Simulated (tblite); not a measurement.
**Saddle-point search of C$_{5}$H$_{10}$Se**

The run: saddle-point search of C$_{5}$H$_{10}$Se. Method and program: GFN2-xTB saddle search (eigenvector following) and harmonic vibrations, gas phase (tblite 0.8.0).

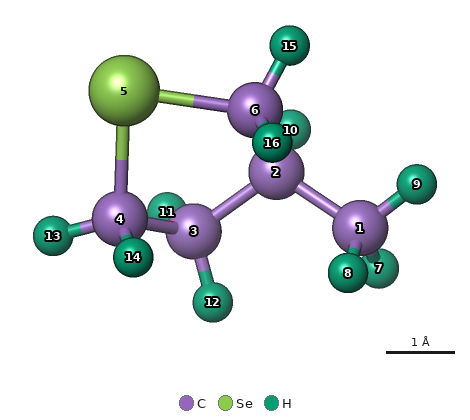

Fig. 1: The starting structure (ball-and-stick view, seen at a tilt; atoms are numbered from 1 in the order of the input). Bond lengths as drawn: C–C 1.52 to 1.55 Å, C–H 1.09 Å and C–Se 1.96 Å.

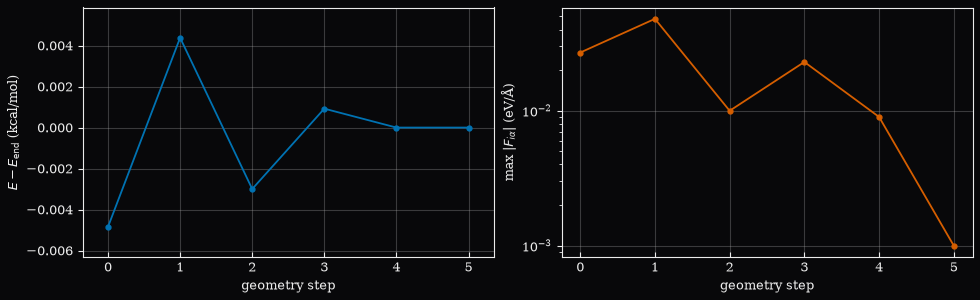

Fig. 2: Progress of the saddle-point search, step by step (steps are counted from 0).

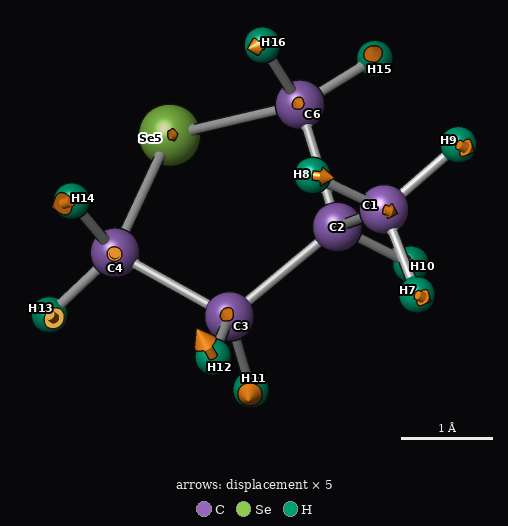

Fig. 3: The starting structure with the displacements as orange arrows, magnified 5 times (ball-and-stick view, seen at a tilt). The two geometries are laid on each other by the best rigid fit. The atom that moves furthest after the best rigid fit is H12 (0.089 Å). By element the largest moves are H 0.089 Å, C 0.035 Å, Se 0.024 Å. The energy rises by next to nothing (0.0 kcal/mol) in 5 geometry steps. Largest force component: 0.027 eV/Å at the start, 0.001 eV/Å at the end. (Atoms are counted from 1 in the order of the input.)

These pictures come from the run below.

**Input file**
```
{"job": {"xc": "GFN2-xTB", "basis": "xTB", "kind": "saddle"}, "charge": 0, "multiplicity": 1}
C      1.689227    -0.412521     0.507017
C      0.520811    -0.228862    -0.458516
C     -0.770996    -0.910512     0.052814
C     -1.856738     0.121659     0.321838
Se    -1.643830     1.483205    -1.076305
C      0.267017     1.263119    -0.691207
H      1.924454    -1.468552     0.620975
H      1.446464    -0.003230     1.485427
H      2.575186     0.095495     0.131138
H      0.792099    -0.684402    -1.414828
H     -1.129290    -1.609568    -0.704318
H     -0.572483    -1.479107     0.962548
H     -2.859244    -0.300119     0.283215
H     -1.712466     0.624796     1.280480
H      0.857116     1.666114    -1.512529
H      0.472673     1.842484     0.212251
```

The first line tells a small driver script what to run in tblite; the rest is the geometry in Å.

Launch command:
```bash
OMP_NUM_THREADS=1 python <driver script> task.json out
```

**Log**
```
step      E/eV     max force
  0    -516.42840   0.0288
  1    -516.42800   0.0588
  2    -516.42832   0.0132
  3    -516.42815   0.0278
  4    -516.42819   0.0110
  5    -516.42819   0.0010
lowest wavenumbers (cm-1): -44.6 170.5 246.2 300.5 328.2 405.5
```

**Trajectory as extended XYZ (Å, eV, eV/Å), 6 frames, from step=0 to step=5**
```
16
Properties=species:S:1:pos:R:3:forces:R:3 step=0 energy=-516.42840
C     1.6892   -0.4125    0.5070    0.0030  -0.0070  -0.0200
C     0.5208   -0.2289   -0.4585   -0.0070   0.0070   0.0270
C    -0.7710   -0.9105    0.0528    0.0030   0.0110  -0.0140
C    -1.8567    0.1217    0.3218    0.0070  -0.0030   0.0050
Se   -1.6438    1.4832   -1.0763    0.0000   0.0050   0.0050
C     0.2670    1.2631   -0.6912    0.0030  -0.0060  -0.0070
H     1.9245   -1.4686    0.6210   -0.0020   0.0050   0.0010
H     1.4465   -0.0032    1.4854   -0.0080   0.0030   0.0080
H     2.5752    0.0955    0.1311   -0.0040   0.0010   0.0050
H     0.7921   -0.6844   -1.4148    0.0050  -0.0060  -0.0150
H    -1.1293   -1.6096   -0.7043    0.0000  -0.0030   0.0020
H    -0.5725   -1.4791    0.9625    0.0030  -0.0030   0.0090
H    -2.8592   -0.3001    0.2832   -0.0050  -0.0010  -0.0030
H    -1.7125    0.6248    1.2805   -0.0030  -0.0050   0.0000
H     0.8571    1.6661   -1.5125   -0.0010   0.0000  -0.0030
H     0.4727    1.8425    0.2123    0.0050   0.0010   0.0000
16
Properties=species:S:1:pos:R:3:forces:R:3 step=1 energy=-516.42800
C     1.7076   -0.4263    0.4809   -0.0100   0.0030  -0.0010
C     0.5171   -0.2239   -0.4534    0.0050  -0.0080   0.0010
C    -0.7675   -0.9014    0.0823   -0.0160  -0.0270   0.0090
C    -1.8767    0.1223    0.2960    0.0060  -0.0180   0.0130
Se   -1.6326    1.4823   -1.0995    0.0090  -0.0020   0.0100
C     0.2687    1.2703   -0.6672    0.0040   0.0050   0.0010
H     1.9358   -1.4852    0.5811   -0.0030   0.0040   0.0000
H     1.4913   -0.0226    1.4687    0.0020  -0.0050  -0.0120
H     2.5889    0.0774    0.0886   -0.0060  -0.0010   0.0010
H     0.7606   -0.6705   -1.4226   -0.0030   0.0050   0.0130
H    -1.1056   -1.6486   -0.6395    0.0160   0.0390   0.0410
H    -0.5650   -1.4182    1.0241   -0.0120   0.0250  -0.0480
H    -2.8730   -0.3116    0.2209    0.0230   0.0070   0.0020
H    -1.7781    0.6334    1.2572   -0.0020  -0.0160  -0.0280
H     0.8784    1.6861   -1.4682   -0.0090  -0.0060   0.0100
H     0.4501    1.8363    0.2505   -0.0030  -0.0060  -0.0130
16
Properties=species:S:1:pos:R:3:forces:R:3 step=2 energy=-516.42832
C     1.6960   -0.4180    0.4964    0.0020  -0.0010   0.0000
C     0.5192   -0.2266   -0.4565   -0.0020   0.0020  -0.0010
C    -0.7693   -0.9061    0.0654    0.0030   0.0050  -0.0030
C    -1.8655    0.1210    0.3118   -0.0030   0.0040  -0.0010
Se   -1.6385    1.4875   -1.0796   -0.0030   0.0010  -0.0020
C     0.2692    1.2663   -0.6825   -0.0010  -0.0030  -0.0010
H     1.9294   -1.4749    0.6038    0.0010  -0.0010   0.0000
H     1.4622   -0.0125    1.4789   -0.0010   0.0010   0.0040
H     2.5796    0.0900    0.1156    0.0020   0.0010   0.0000
H     0.7790   -0.6793   -1.4179    0.0010  -0.0010  -0.0030
H    -1.1188   -1.6258   -0.6756   -0.0030  -0.0080  -0.0100
H    -0.5685   -1.4519    0.9885    0.0030  -0.0060   0.0100
H    -2.8649   -0.3062    0.2528   -0.0030   0.0000   0.0010
H    -1.7441    0.6233    1.2737    0.0010   0.0020   0.0050
H     0.8639    1.6719   -1.4991    0.0030   0.0020  -0.0040
H     0.4710    1.8413    0.2245    0.0020   0.0020   0.0040
16
Properties=species:S:1:pos:R:3:forces:R:3 step=3 energy=-516.42815
C     1.7065   -0.4257    0.4820   -0.0050   0.0020   0.0000
C     0.5172   -0.2240   -0.4536    0.0030  -0.0040   0.0010
C    -0.7675   -0.9014    0.0814   -0.0080  -0.0120   0.0040
C    -1.8759    0.1217    0.2971    0.0060  -0.0090   0.0050
Se   -1.6330    1.4838   -1.0963    0.0060  -0.0010   0.0040
C     0.2690    1.2701   -0.6684    0.0030   0.0040   0.0000
H     1.9346   -1.4845    0.5828   -0.0010   0.0020   0.0000
H     1.4889   -0.0218    1.4692    0.0010  -0.0030  -0.0070
H     2.5880    0.0781    0.0906   -0.0040  -0.0010   0.0010
H     0.7617   -0.6711   -1.4221   -0.0020   0.0030   0.0070
H    -1.1060   -1.6467   -0.6409    0.0070   0.0190   0.0190
H    -0.5650   -1.4194    1.0214   -0.0060   0.0120  -0.0230
H    -2.8717   -0.3119    0.2218    0.0070   0.0010   0.0010
H    -1.7769    0.6311    1.2585    0.0000  -0.0060  -0.0110
H     0.8768    1.6846   -1.4714   -0.0060  -0.0040   0.0070
H     0.4533    1.8370    0.2479   -0.0020  -0.0040  -0.0090
16
Properties=species:S:1:pos:R:3:forces:R:3 step=4 energy=-516.42819
C     1.7113   -0.4295    0.4750   -0.0020   0.0010   0.0000
C     0.5163   -0.2225   -0.4518    0.0020  -0.0010   0.0000
C    -0.7665   -0.8986    0.0893   -0.0040  -0.0040   0.0010
C    -1.8807    0.1214    0.2901    0.0020  -0.0040   0.0030
Se   -1.6298    1.4826   -1.1030    0.0020   0.0000   0.0030
C     0.2690    1.2720   -0.6614    0.0010   0.0020   0.0000
H     1.9356   -1.4892    0.5739   -0.0010   0.0010   0.0000
H     1.5026   -0.0250    1.4638    0.0000  -0.0020  -0.0030
H     2.5919    0.0708    0.0774   -0.0030  -0.0010   0.0010
H     0.7532   -0.6670   -1.4233   -0.0010   0.0010   0.0030
H    -1.0993   -1.6548   -0.6234    0.0030   0.0060   0.0080
H    -0.5636   -1.4030    1.0361   -0.0020   0.0060  -0.0090
H    -2.8741   -0.3161    0.2058    0.0060   0.0020   0.0010
H    -1.7936    0.6334    1.2511   -0.0010  -0.0040  -0.0060
H     0.8821    1.6902   -1.4580   -0.0020  -0.0010   0.0030
H     0.4454    1.8352    0.2586   -0.0010  -0.0020  -0.0030
16
Properties=species:S:1:pos:R:3:forces:R:3 step=5 energy=-516.42819
C     1.7072   -0.4265    0.4805    0.0000   0.0000   0.0000
C     0.5171   -0.2236   -0.4531    0.0000   0.0000   0.0000
C    -0.7672   -0.9006    0.0831    0.0000   0.0000  -0.0010
C    -1.8768    0.1213    0.2957    0.0000   0.0000   0.0000
Se   -1.6320    1.4840   -1.0968    0.0000   0.0000   0.0000
C     0.2691    1.2705   -0.6669    0.0000   0.0000   0.0000
H     1.9340   -1.4855    0.5815    0.0000   0.0000   0.0000
H     1.4919   -0.0219    1.4677    0.0000   0.0000   0.0000
H     2.5887    0.0759    0.0875    0.0000   0.0000   0.0000
H     0.7599   -0.6702   -1.4220    0.0000   0.0000   0.0000
H    -1.1043   -1.6474   -0.6368    0.0000  -0.0010   0.0000
H    -0.5648   -1.4155    1.0238    0.0000   0.0000   0.0010
H    -2.8717   -0.3135    0.2179    0.0010   0.0000   0.0000
H    -1.7808    0.6307    1.2570    0.0000   0.0000   0.0000
H     0.8774    1.6855   -1.4688    0.0000   0.0000  -0.0010
H     0.4523    1.8368    0.2497    0.0000   0.0000   0.0010
```

**Key numbers**

| quantity | value |
| --- | --- |
| outcome | converged |
| total energy | −516.4282 eV |
| point group | C1 |
| hardware | 1 CPU thread, shared host |
| wall time | 2.3 s |
| peak memory | 0.19 GiB |

Hardware: one thread of Intel Xeon at 2.6 GHz. The machine was shared with other jobs.
